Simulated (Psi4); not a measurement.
**P$_{3}$H$_{3}$: single-point calculation**

P$_{3}$H$_{3}$ (cyclo-(PH)3), computed with TPSS/may-cc-pVTZ, RKS (Psi4 1.11).

The geometry comes from this level: GFN2-xTB.

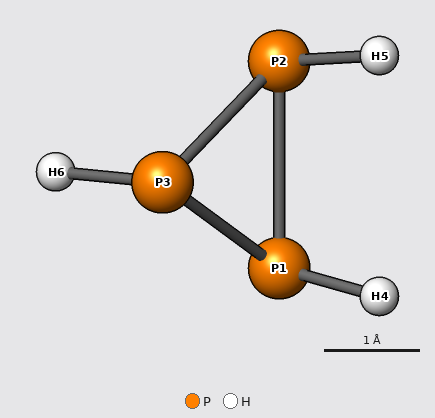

Fig. 1: The structure (ball-and-stick view, seen at an oblique angle; atoms are numbered from 1 in the order of the input).

### Key numbers

- outcome: converged
- total energy: −1025.986987 hartree
- basis functions: 156
- HOMO: −6.52 eV
- LUMO: −1.42 eV
- dipole moment: 0.58 D
- hardware: 1 thread of Intel Xeon (Sapphire Rapids), 16 GiB of memory available, shared host
- wall time: 53 s
- peak memory: 1.3 GiB

### Input file (job.dat)
```
memory 1600 MB

molecule {
  P      1.079820    -0.436260     0.558450
  P     -0.155940     1.281560    -0.039180
  P     -0.438170    -0.654020    -0.974030
  H      0.251790    -0.903660     1.587250
  H     -1.185550     1.094390     0.892150
  H      0.448060    -0.382020    -2.024650
  symmetry c1
}

set basis may-cc-pVTZ
set puream true
set scf_type df
set dft_radial_points 99
set dft_spherical_points 590

energy("tpss")
```

Command:
```bash
psi4 -n 1 job.dat job.out
```

### Output
```
Psi4 1.11 release

   => Loading Basis Set <=

    Name: MAY-CC-PVTZ
    Role: ORBITAL
    Keyword: BASIS

         ---------------------------------------------------------
                                   SCF
                              RKS Reference
                        1 Threads,   1525 MiB Core
         ---------------------------------------------------------

  ==> Geometry <==

    Molecular point group: c1
    Full point group: C1

    Geometry (in Angstrom), charge = 0, multiplicity = 1:

       Center              X                  Y                   Z               Mass
    ------------   -----------------  -----------------  -----------------  -----------------
         P            0.928120572575    -0.496001399941     0.700482972076    30.973761998420
         P           -0.307639427425     1.221818600059     0.102852972076    30.973761998420
         P           -0.589869427425    -0.713761399941    -0.831997027924    30.973761998420
         H            0.100090572575    -0.963401399941     1.729282972076     1.007825032230
         H           -1.337249427425     1.034648600059     1.034182972076     1.007825032230
         H            0.296360572575    -0.441761399941    -1.882617027924     1.007825032230

  Running in c1 symmetry.

  Rotational constants: A =      0.20917  B =      0.20112  C =      0.11009 [cm^-1]
  Rotational constants: A =   6270.80870  B =   6029.45944  C =   3300.32814 [MHz]
  Nuclear repulsion =  199.171741553215043

  Charge       = 0
  Multiplicity = 1
  Electrons    = 48
  Nalpha       = 24
  Nbeta        = 24

  ==> Algorithm <==

  SCF Algorithm Type is DF.
  DIIS enabled.
  MOM disabled.
  Fractional occupation disabled.
  Guess Type is SAD.
  Energy threshold   = 1.00e-06
  Density threshold  = 1.00e-06
  Integral threshold = 1.00e-12

  ==> Primary Basis <==

  Basis Set: MAY-CC-PVTZ
    Blend: MAY-CC-PVTZ
    Number of shells: 60
    Number of basis functions: 156
    Number of Cartesian functions: 174
    Spherical Harmonics?: true
    Max angular momentum: 3

  ==> DFT Potential <==

   => LibXC <=

    Version 7.1.2

   => Composite Functional: TPSS <=

    TPSS Meta-GGA XC Functional

    Deriv               =              1
    GGA                 =           TRUE
    Meta                =           TRUE

    Exchange Hybrid     =          FALSE
    MP2 Hybrid          =          FALSE

   => Exchange Functionals <=

    1.0000   XC_MGGA_X_TPSS

   => Correlation Functionals <=

    1.0000   XC_MGGA_C_TPSS

   => LibXC Density Thresholds  <==

    XC_MGGA_C_TPSS:  1.00E-15
    XC_MGGA_X_TPSS:  1.00E-15

   => Molecular Quadrature <=

    Radial Scheme          =       TREUTLER
    Pruning Scheme         =           NONE
    Nuclear Scheme         =       TREUTLER

    Blocking Scheme        =         OCTREE
    BS radius alpha        =              1
    Pruning alpha          =              1
    Radial Points          =             99
    Spherical Points       =            590
    Total Points           =         338050
    Total Blocks           =           2526
    Max Points             =            256
    Max Functions          =            156
    Weights Tolerance      =       1.00E-15

   => Loading Basis Set <=

    Name: (MAY-CC-PVTZ AUX)
    Role: JKFIT
    Keyword: DF_BASIS_SCF

  ==> Integral Setup <==

  DFHelper Memory: AOs need 0.094 GiB; user supplied 0.094 GiB.
  SCF_SUBTYPE=INCORE selected. In-core MEM_DF algorithm will be used.
  Using in-core AOs.

  ==> MemDFJK: Density-Fitted J/K Matrices <==

    J tasked:                   Yes
    K tasked:                    No
    wK tasked:                   No
    Memory [MiB]:                95
    Algorithm:                 Core
    Schwarz Cutoff:           1E-12
    Mask sparsity (%):       0.2794
    Fitting Condition:        1E-10

   => Auxiliary Basis Set <=

  Basis Set: (MAY-CC-PVTZ AUX)
    Blend: MAY-CC-PVTZ-JKFIT
    Number of shells: 150
    Number of basis functions: 480
    Number of Cartesian functions: 570
    Spherical Harmonics?: true
    Max angular momentum: 4

  Cached 25.0% of DFT collocation blocks in 0.836 [GiB].

  Minimum eigenvalue in the overlap matrix is 1.0122521982E-03.
  Reciprocal condition number of the overlap matrix is 1.2663948526E-04.
    Using symmetric orthogonalization.

  ==> Pre-Iterations <==

  SCF Guess: Superposition of Atomic Densities via on-the-fly atomic UHF (no occupation information).

   -------------------------
    Irrep   Nso     Nmo
   -------------------------
     A        156     156
   -------------------------
    Total     156     156
   -------------------------

  ==> Iterations <==

                           Total Energy        Delta E     RMS |[F,P]|

   @DF-RKS iter SAD: -1025.87843696137884   -1.02588e+03   0.00000e+00
   @DF-RKS iter   1: -1025.82968123267938    4.87557e-02   3.63481e-03 DIIS/ADIIS
   @DF-RKS iter   2: -1025.70945519956376    1.20226e-01   4.23747e-03 DIIS/ADIIS
   @DF-RKS iter   3: -1025.97763744040049   -2.68182e-01   7.51772e-04 DIIS/ADIIS
   @DF-RKS iter   4: -1025.98678697292416   -9.14953e-03   1.05435e-04 DIIS/ADIIS
   @DF-RKS iter   5: -1025.98687439374362   -8.74208e-05   7.70988e-05 DIIS
   @DF-RKS iter   6: -1025.98698491645473   -1.10523e-04   1.09247e-05 DIIS
   @DF-RKS iter   7: -1025.98698695061466   -2.03416e-06   4.20163e-06 DIIS
   @DF-RKS iter   8: -1025.98698723584039   -2.85226e-07   1.78688e-06 DIIS
   @DF-RKS iter   9: -1025.98698729293142   -5.70910e-08   1.15059e-07 DIIS
  Energy and wave function converged.

  ==> Post-Iterations <==

   Electrons on quadrature grid:
      Ntotal   =   48.0000011699 ; deviation = 1.170e-06

    Orbital Energies [Eh]
    ---------------------

    Doubly Occupied:

       1A    -76.631215     2A    -76.631213     3A    -76.631155
       4A     -6.385549     5A     -6.385357     6A     -6.385316
       7A     -4.564911     8A     -4.564587     9A     -4.564533
      10A     -4.563022    11A     -4.562806    12A     -4.562687
      13A     -4.560779    14A     -4.560356    15A     -4.560279
      16A     -0.699223    17A     -0.528699    18A     -0.527367
      19A     -0.384496    20A     -0.350992    21A     -0.304429
      22A     -0.261102    23A     -0.249400    24A     -0.239771

    Virtual:

      25A     -0.052240    26A     -0.041552    27A     -0.039956
      28A     -0.034421    29A     -0.003241    30A      0.019983
      31A      0.033037    32A      0.034228    33A      0.046578
      34A      0.047227    35A      0.053960    36A      0.056395
      37A      0.071759    38A      0.078878    39A      0.082136
      40A      0.098116    41A      0.140431    42A      0.165490
      43A      0.166386    44A      0.175225    45A      0.187608
      46A      0.191486    47A      0.256752    48A      0.267797
      49A      0.278891    50A      0.324086    51A      0.327695
      52A      0.347637    53A      0.348937    54A      0.358007
      55A      0.383796    56A      0.392124    57A      0.400949
      58A      0.421808    59A      0.453325    60A      0.453696
      61A      0.463199    62A      0.482614    63A      0.511068
      64A      0.514398    65A      0.524925    66A      0.529060
      67A      0.613134    68A      0.665449    69A      0.669144
      70A      0.745148    71A      0.753492    72A      0.761108
      73A      0.834347    74A      0.882365    75A      0.883496
      76A      0.893074    77A      0.898146    78A      0.952226
      79A      1.075598    80A      1.098908    81A      1.115457
      82A      1.115460    83A      1.173264    84A      1.177151
      85A      1.202386    86A      1.211631    87A      1.229046
      88A      1.279391    89A      1.290719    90A      1.311276
      91A      1.359388    92A      1.368899    93A      1.378748
      94A      1.389080    95A      1.418251    96A      1.430178
      97A      1.440323    98A      1.444075    99A      1.472777
     100A      1.475705   101A      1.520064   102A      1.541853
     103A      1.578350   104A      1.584072   105A      1.627891
     106A      1.693315   107A      1.749890   108A      1.771452
     109A      1.793168   110A      1.800756   111A      1.829297
     112A      1.838267   113A      1.871287   114A      1.875591
     115A      1.943771   116A      2.025402   117A      2.036529
     118A      2.139611   119A      2.210465   120A      2.213593
     121A      2.227151   122A      2.303832   123A      2.328832
     124A      2.746543   125A      2.868098   126A      2.883949
     127A      2.974225   128A      3.000012   129A      3.003182
     130A      3.315788   131A      3.348212   132A      3.349680
     133A      3.375827   134A      3.384198   135A      3.413650
     136A      3.555864   137A      3.724205   138A      3.735043
     139A      3.771478   140A      3.806396   141A      3.854114
     142A      3.897137   143A      3.954188   144A      3.957373
     145A      3.995172   146A      4.018847   147A      4.039755
     148A      4.047097   149A      4.103293   150A      4.148212
     151A      4.268910   152A      4.313173   153A      4.324658
     154A      5.183393   155A      5.236696   156A      5.280450

    Final Occupation by Irrep:
              A
    DOCC [    24 ]
    NA   [    24 ]
    NB   [    24 ]

  @DF-RKS Final Energy: -1025.98698729293142

   => Energetics <=

    Nuclear Repulsion Energy =            199.1717415532150426
    One-Electron Energy =               -1814.6969886390459124
    Two-Electron Energy =                 660.4750575290869392
    DFT Exchange-Correlation Energy =     -70.9367977361874864
    Empirical Dispersion Energy =           0.0000000000000000
    VV10 Nonlocal Energy =                  0.0000000000000000
    Total Energy =                      -1025.9869872929314170

Computation Completed

Properties will be evaluated at   0.000000,   0.000000,   0.000000 [a0]

Properties computed using the SCF density matrix

 Multipole Moments:

 ------------------------------------------------------------------------------------
     Multipole            Electronic (a.u.)      Nuclear  (a.u.)        Total (a.u.)
 ------------------------------------------------------------------------------------

 L = 1.  Multiply by 2.5417464519 to convert [e a0] to [Debye]
 Dipole X            :          0.7432637           -0.9101347           -0.1668710
 Dipole Y            :          0.2854821           -0.3584380           -0.0729558
 Dipole Z            :         -0.7168939            0.8521392            0.1352453
 Magnitude           :                                                    0.2268474

 ------------------------------------------------------------------------------------

	total time  =         51 seconds =       0.85 minutes

    Psi4 run time: 0:00:51.21
```

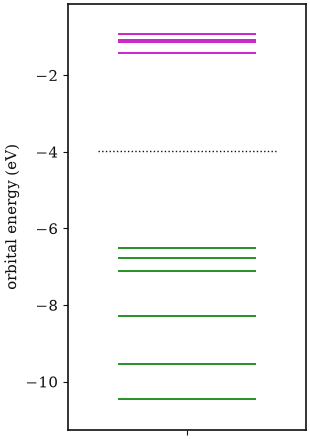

Fig. 2: Orbital energies near the frontier; the dotted line parts filled from empty levels, and levels within 0.02 eV of each other stand side by side. Highest filled −6.52 eV, lowest empty −1.42 eV, 5.10 eV apart.
